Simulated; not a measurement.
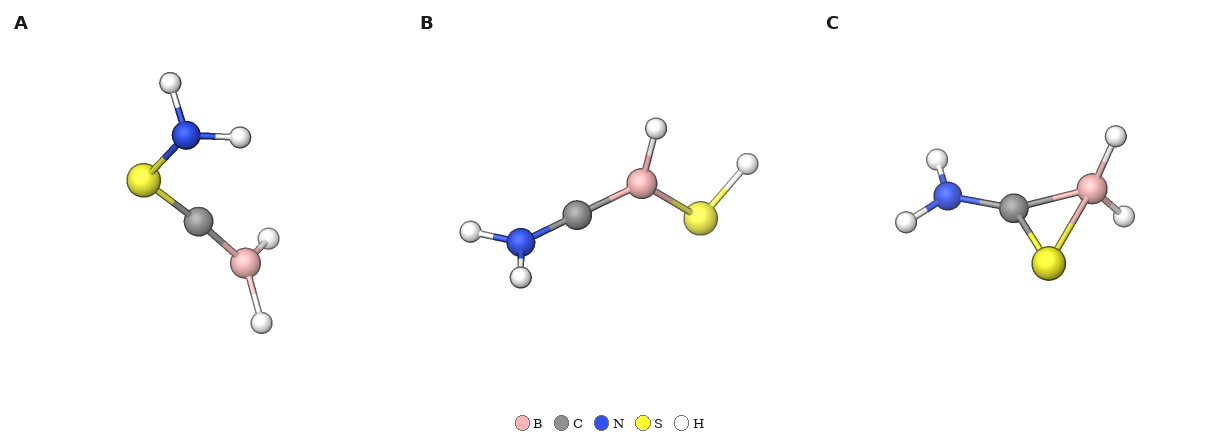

3 stationary structures of one formula. Geometries: PBE-D4/def2-SVP. Electronic energies: PBE-D4/def2-SVP, without zero-point energy. No frequency run is at hand to confirm each as a minimum. Each is one conformer, not always the lowest.

> Which structure is the most stable?

C is lowest (Cs); B lies 0.812 eV above it, A lies 2.278 eV above it.

Time and hardware: 3 timed runs behind this (inputs of 8 atoms) needed 23 to 37 s of wall time each, on 2 threads of Arm Neoverse V2. The hosts were shared, and the program was a development build.
